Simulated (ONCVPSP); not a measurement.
**Pseudopotential generation for S**

System: sulfur (S, Z = 16), core [Ne], reference valence 3s2 3p4, valence charge 6.
Method: ONCV potential, PBEsol, scalar-relativistic, made with ONCVPSP 4.0.1.

**What the run reported**

- outcome: ended with an error
- hardware: 1 CPU thread, shared host

**Diagnosis**

The generator stopped with the message “optimize: ERROR ps0norm > uunorm, code will stop”. In words: the continuity conditions at rc already need more norm inside rc than the all-electron wave has, so norm conservation cannot be met. It was at work on the s channel when it stopped.

**Input file**
```
# ATOM AND REFERENCE CONFIGURATION
# atsym  z   nc   nv     iexc    psfile
  S 16.00    3    2  -116133      upf
#
#   n    l    f
    1    0    2.00
    2    0    2.00
    2    1    6.00
    3    0    2.00
    3    1    4.00
#
# PSEUDOPOTENTIAL AND OPTIMIZATION
# lmax
    1
#
#   l,   rc,      ep,       ncon, nbas, qcut
    0    1.05    0.00    4    7    6.50
    1    1.05    0.00    4    8    9.00
#
# LOCAL POTENTIAL
# lloc, lpopt,  rc(5),   dvloc0
    1    5    1.05    0.00
#
# VANDERBILT-KLEINMAN-BYLANDER PROJECTORs
# l, nproj, debl
    0    2    1.40
    1    0    2.10
#
# MODEL CORE CHARGE
# icmod, fcfact, rcfact
    0    0.00    0.00
#
# LOG DERIVATIVE ANALYSIS
# epsh1, epsh2, depsh
   -2.00    5.00    0.02
#
# OUTPUT GRID
# rlmax, drl
    6.00    0.01
#
# TEST CONFIGURATIONS
# ncnf
    4
# nvcnf
#   n    l    f
    2
    3    0    2.00
    3    1    3.00
#
    2
    3    0    2.00
    3    1    2.00
#
    2
    3    0    2.00
    3    1    1.00
#
    2
    3    0    2.00
    3    1    3.50
#
```

Run as:
```bash
oncvpsp.x < S.dat > S.out
```

**The program's output (extracts)**
```
ONCVPSP  (Optimized Norm-Conservinng Vanderbilt PSeudopotential)
scalar-relativistic version 4.0.1

#   n    l    f        energy (Ha)
    1    0    2.00    -8.8262478E+01
    2    0    2.00    -7.7629830E+00
    2    1    6.00    -5.7445831E+00
    3    0    2.00    -6.3187900E-01
    3    1    4.00    -2.5645142E-01

Reference configufation results
  iterations    23
  all-electron total energy (Ha)   -3.98405760D+02

Begin loop to  construct optimized pseudo wave functions
and semi-local pseudopoentials for all angular momenta

   Wellstate for l =  0  n =  4
     eigenvalue =   0.7681
     asymptotic potential =   1.2681
     half-point radius =  3.2289

Calculating optimized projector #   1

 for l=   0

    Fraction of norm inside rc  0.136117
    Optimizing pswf for qcut=   6.51 a_B^-1,  ecut=  21.21 Ha

optimize: ERROR ps0norm > uunorm, code will stop
```

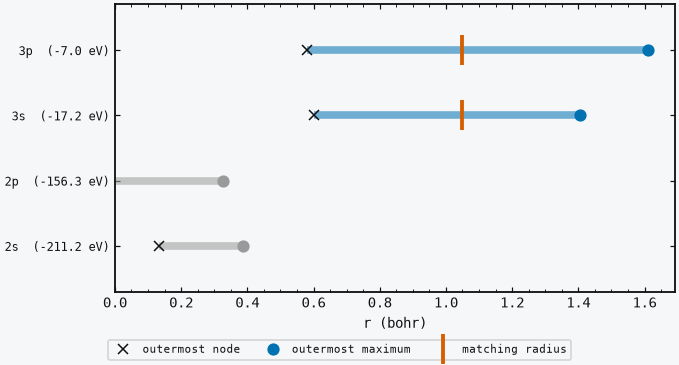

Figure 1. Outer shells of the all-electron reference atom: each bar runs from the outermost node (or the nucleus) to the outermost maximum of u(r); the tick is the radius chosen for the pseudo-wave. Shells without a tick have no pseudo-wave of their own. Levels, nodes and maxima are from ld1.x, scalar-relativistic.

- Radii against the shells: 3s: 1.05 bohr, between node and maximum; 3p: 1.05 bohr, between node and maximum.

Cost: the ONCVPSP run behind this lasted 0.21 s of wall time on one thread (processor not recorded).
